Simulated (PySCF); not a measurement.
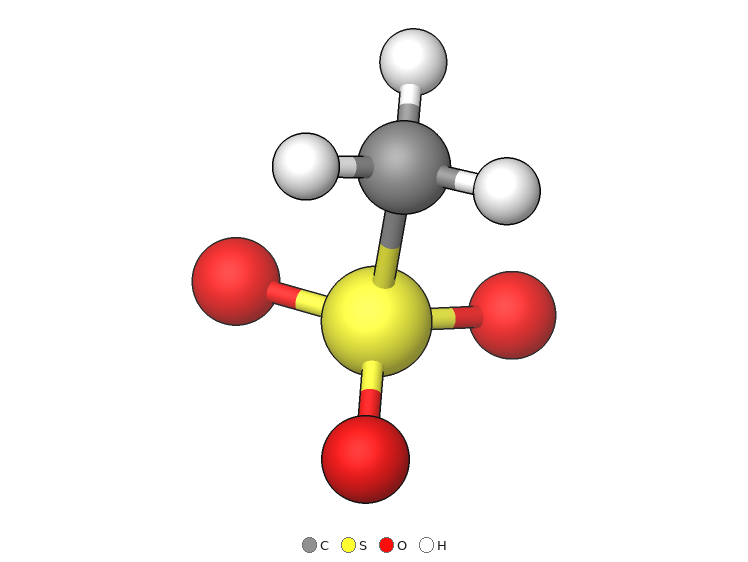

Charge −1, singlet. Computed geometry: GFN2-xTB optimisation. No frequency run is at hand to confirm it as a minimum. Level of theory: ωB97X-D/def2-SVPD, gas phase (PySCF 2.14.0).

Computed properties:

The species is CH₃O₃S⁻ (`CS(=O)(=O)[O-]`).
- HOMO energy (Kohn–Sham orbital): −4.15 eV
- mean static polarisability: 50.9 bohr³

The TDDFT wB97X-D/def2-SVPD run behind this (8 atoms in its input) needed 10 s (wall time) on one thread (processor not recorded).
